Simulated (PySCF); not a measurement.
## Electronic structure of C4H10O2SSi2 in real space

```json
{"atom": "C", "x (Å)": "3.2559", "y (Å)": "-0.2569", "z (Å)": "-0.0997"}
{"atom": "S", "x (Å)": "2.0126", "y (Å)": "-1.1081", "z (Å)": "-1.1239"}
{"atom": "Si", "x (Å)": "0.4348", "y (Å)": "-1.2302", "z (Å)": "0.3051"}
{"atom": "C", "x (Å)": "-1.2437", "y (Å)": "-1.5943", "z (Å)": "-0.5041"}
{"atom": "C", "x (Å)": "-1.9594", "y (Å)": "-0.2515", "z (Å)": "-0.7225"}
{"atom": "Si", "x (Å)": "-1.3363", "y (Å)": "0.9445", "z (Å)": "0.6291"}
{"atom": "C", "x (Å)": "-1.0022", "y (Å)": "2.7170", "z (Å)": "-0.0023"}
{"atom": "O", "x (Å)": "-1.7467", "y (Å)": "3.6436", "z (Å)": "0.1864"}
{"atom": "O", "x (Å)": "0.1331", "y (Å)": "0.2671", "z (Å)": "0.9059"}
{"atom": "H", "x (Å)": "4.0849", "y (Å)": "-0.0082", "z (Å)": "-0.7530"}
{"atom": "H", "x (Å)": "2.8213", "y (Å)": "0.6426", "z (Å)": "0.3227"}
{"atom": "H", "x (Å)": "3.5886", "y (Å)": "-0.9242", "z (Å)": "0.6885"}
{"atom": "H", "x (Å)": "0.8095", "y (Å)": "-2.0223", "z (Å)": "1.4665"}
{"atom": "H", "x (Å)": "-1.8241", "y (Å)": "-2.2042", "z (Å)": "0.1876"}
{"atom": "H", "x (Å)": "-1.1744", "y (Å)": "-2.1542", "z (Å)": "-1.4353"}
{"atom": "H", "x (Å)": "-1.6881", "y (Å)": "0.1382", "z (Å)": "-1.7071"}
{"atom": "H", "x (Å)": "-3.0401", "y (Å)": "-0.3892", "z (Å)": "-0.7314"}
{"atom": "H", "x (Å)": "-2.0684", "y (Å)": "0.9160", "z (Å)": "1.8883"}
{"atom": "H", "x (Å)": "-0.0670", "y (Å)": "2.8835", "z (Å)": "-0.5817"}
```

Geometry: GFN2-xTB.

All numbers below come from PBE0/pcSseg-1, SCF density, gas phase, non-relativistic (PySCF 2.14.0).

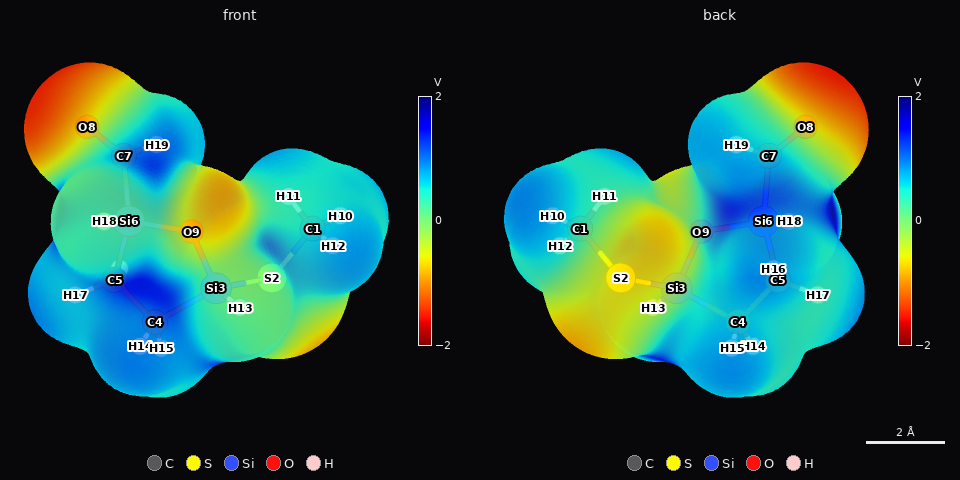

Figure 1. The molecular electrostatic potential painted on the density surface at 0.002 e/bohr³, seen from the front and from behind; red is negative and blue positive.

Question: Where is the surface potential most negative and most positive?

Answer: The most negative region (about −1.5 V) lies over O8, the most positive (about +1.6 V) over Si3 and Si6. O8 is a likely acceptor of a hydrogen bond.

Question: How polar is the molecule by this calculation?

Answer: Its dipole moment is 2.17 D.

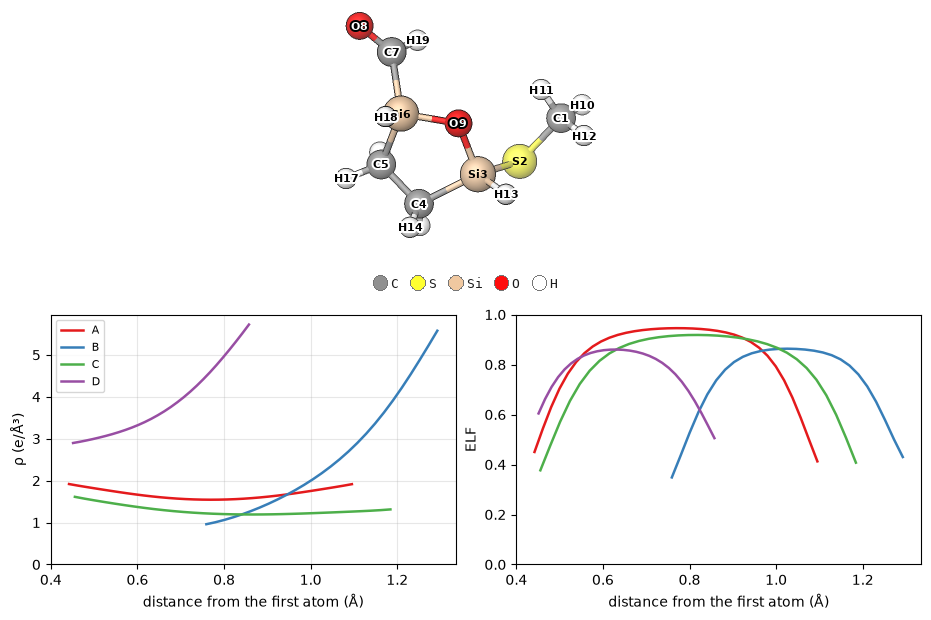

Figure 2. Total electron density and electron localisation function along straight lines between neighbouring atoms. The curves leave out the atomic cores. The structure is drawn too.

Question: Which curve belongs to which contact (C–C, C–O, C–S and Si–O)? The first atom named is at distance zero.

Answer: Curve A: C–C (1.54 Å): ρ is about 1.5 e/Å³ halfway; the ELF peaks at about 0.95 between the atoms: localised, covalent bonding. Curve B: Si–O (1.64 Å): the density is about 1.1 e/Å³ at the midpoint; the ELF peaks at about 0.85 between the atoms: a shared but strongly polarised pair. Curve C: C–S (1.82 Å): ρ is about 1.2 e/Å³ halfway; the ELF peaks at about 0.90 between the atoms: a shared electron pair. Curve D: C–O (1.20 Å): the density is about 3.3 e/Å³ at the midpoint; the ELF peaks at about 0.85 between the atoms: a multiple bond.

Run time: the PBE0/pcSseg-1 NMR shielding run behind this (19 atoms in its input) took 1.9 min on one thread of Arm Neoverse N1, with a peak memory of 0.99 GiB. The host was shared with other jobs, which can slow a run.
